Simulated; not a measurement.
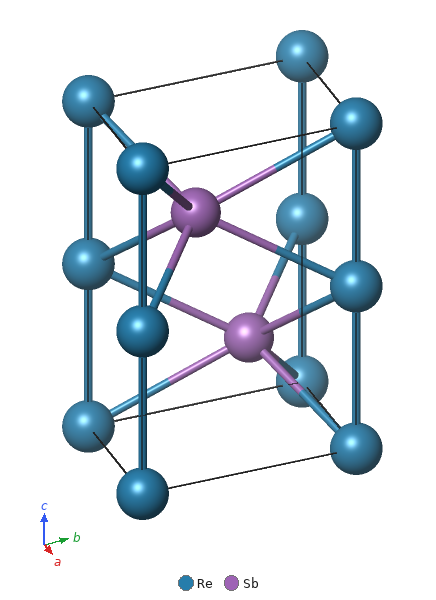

A ball-and-stick rendering, viewed slightly off an axis. The edges of the conventional unit cell are marked.

ReSb, nickel arsenide (NiAs) type, space group P6_3/mmc (No. 194), a = 4.323 Å, b = 4.323 Å, c = 5.115 Å, α = 90.00°, β = 90.00°, γ = 120.00°. Provenance: a structure type filled with these elements by a generator (whether the compound takes this form wasn't checked). Earlier steps of the study, as a rule a relaxation of our own, may have changed the cell and positions, so they can lie some per cent off the listed ones. A calculation with the program used it as input.

This one geometry was computed with an electronic-structure code (DFT, plane waves, PAW) at four levels of theory: PBE with spin-orbit coupling, PBEsol, LDA and r2SCAN.

Question: Which level gives the highest pressure at this volume, and what does that say about its equilibrium volume?

Answer: Highest: PBE with spin-orbit coupling (0.5 GPa), which points to the largest equilibrium volume. Lowest, with the smallest volume: LDA (-8.4 GPa). Levels within 0.5 GPa of each other can't be told apart.

Question: How does the band gap change with the level of theory?

Answer: All levels give a metal.

Question: Collect the results in a table.

Answer:
| level | cutoff (eV) | k-mesh of the run's cell | gap (eV) | pressure (GPa) |
| --- | --- | --- | --- | --- |
| PBE with spin-orbit coupling | 420 | 10×10×6 | metal | 0.5 |
| PBEsol | 420 | 10×10×6 | metal | -5.5 |
| LDA | 420 | 10×10×6 | metal | -8.4 |
| r2SCAN | 500 | 10×10×6 | metal | -3.0 |

Gaps are taken on the k-mesh, the band path or extra points of each run.

Wall-clock times with 4 atoms in the input: LDA single point, 4.2 s; PBEsol single point, 4.5 s; r2SCAN single point, 11 s; PBE single point with spin-orbit coupling, 42 s. They ran on 2 threads of Arm Neoverse V2. Launch command: `dft run input.yaml --threads 2 --pin off --max-ram 2662MiB --backend cpu --events-out ev --progress --plain --runs-dir out`. Each time covers all that its run computed. The hosts were shared with other jobs. The program was a development build.
